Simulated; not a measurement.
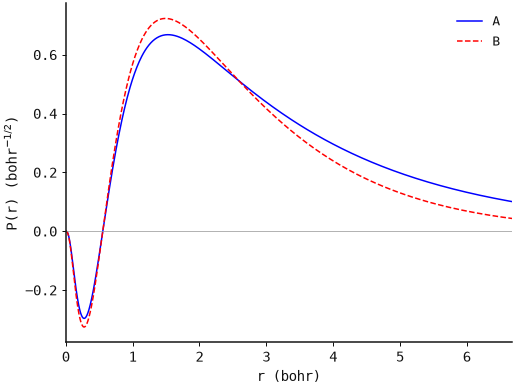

Two charge states of niobium were computed: Nb in [Kr] 4d5 (4d: 3 up, 2 down); Nb⁺ in [Kr] 4d4 (both spins equally filled). Computed with the in-house radial solver: scalar-relativistic Kohn-Sham, PBE, spin-polarised, spherical densities, point nucleus.

The plot shows P(r) = r R(r) of the 4d up orbital in both runs (large components where relativistic).

> Which curve belongs to which run?

A is Nb in [Kr] 4d5 (4d: 3 up, 2 down) (⟨r⟩ = 2.38 bohr, eigenvalue −2.15 eV); B is Nb⁺ in [Kr] 4d4 (both spins equally filled) (⟨r⟩ = 2.06 bohr, eigenvalue −9.31 eV). Fewer electrons screen less, so the orbital shrinks.

Run times: of two timed runs behind this, the shorter took 0.16 s of wall time and the longer 0.18 s, on one thread (processor not recorded).
